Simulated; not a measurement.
# Gate voltage at the highest density: alpha-In2Te3 ferroelectric layer

A layer charged from one gate needs a voltage that grows with the carrier density; the slope is e over the total capacitance.

How it was computed: unnamed code, plane waves with PAW datasets (the program's set soft_2), PBEsol-D3(BJ); isolated slab, charged sheet 4 Å from the outer atoms behind model barriers, atoms held, Fermi-Dirac smearing of 0.05 eV. The voltage is that of the gate against the layer's Fermi level, from the uncharged case, which has a gap of 0.70 eV.

```tsv
run	added electrons (10¹³ per cm²)	gate voltage (V)
run 1	−1.00	−0.80
run 2	−2.00	−1.38
run 3	−4.00	−2.49
run 4	−7.00	−4.15
run 5	−11.00	?
```

**Question.** What value belongs in the row marked “?”, and how far can the other rows tell?

A least-squares line through the 4 rows shown has slope 0.5571 and intercept −0.2551; no row lies more than 0.01 V off it. The capacitance is 1.602/0.5571 = 2.88 µF/cm², against 2.21 µF/cm² for plates 4 Å apart in vacuum; it is the larger, as where the added charge has its centre outside the outer atoms (not examined here). The intercept is mostly the shift of the Fermi level from inside the gap to the band edge. At −11.00 it gives 0.5571 × (−11.00) + (−0.2551) = −6.38 V, beyond the rows fitted. Rounding and scatter of the rows alone allow about ±0.030 V there.

The run itself gives −6.37 V: a miss of +0.01 V, or 0.2 % of the value. The line holds within the rounding of the rows.

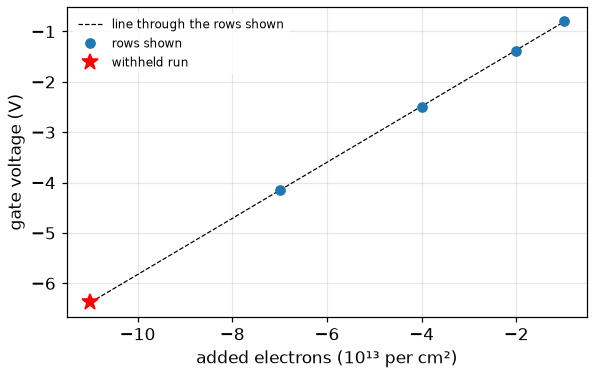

The fit and the withheld run.

Caveats: The gates are model sheets, not atoms, and low densities sample few k-points. Spin-orbit coupling is left out, which changes the bands of elements this heavy.

Wall times in the study that this comes from, which may hold more runs than are used here (PBEsol-D3(BJ), In2Te3, 5 atoms, cutoff 420 eV), all on 4 threads of Arm Neoverse V1, shared host:

| run | charge | k-mesh | wall time |
| --- | --- | --- | --- |
| cell relaxation | 0 | 12×12×1 | 2.3 min |
| SCF, bands and DOS | 0 | 30×30×1 | 2.4 min |
| SCF | +0.015649 | 30×30×1 | 2.9 min |
| SCF | +0.031297 | 30×30×1 | 2.4 min |
| SCF | +0.062595 | 30×30×1 | 2.6 min |
| SCF | +0.109541 | 30×30×1 | 2.4 min |
| SCF | +0.172136 | 30×30×1 | 2.3 min |
| SCF, bands and DOS | -0.031297 | 30×30×1 | 3.1 min |
| SCF, bands and DOS | -0.093892 | 30×30×1 | 2.6 min |
| relaxation of atoms | -0.093892 | 12×12×1 | 80 s |
| relaxation of atoms | -0.031297 | 12×12×1 | 84 s |

[Logs are printed without paths, hosts, clocks, repeated set-up lines and the standing remarks that a program may print on its own settings, such as how far it seeks lower states.]
